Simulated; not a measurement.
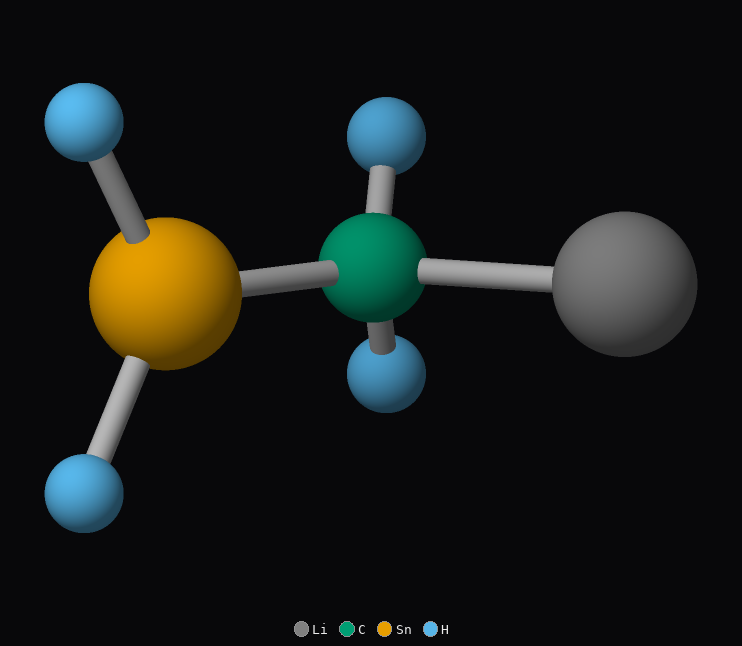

State: charge +1, singlet. The computed structure is the end point of a PBE0-D4/def2-TZVP optimisation. No frequency run is at hand to confirm it as a minimum. Properties computed with RKS PBE0-D4/def2-TZVPP, core potentials on Sn.

Predict the main results.

The species is CH₄LiSn⁺.
- HOMO energy (Kohn–Sham orbital): −11.57 eV
- LUMO energy (Kohn–Sham orbital): −6.58 eV
- HOMO–LUMO gap: 4.99 eV
- dispersion correction: −8.1 kJ/mol

Run time: the PBE0-D4/def2-TZVPP run behind this (7 atoms in its input) took 2.2 s of wall time on 2 threads of Arm Neoverse V1. The host was shared, so the time is rough. The program was a development build.
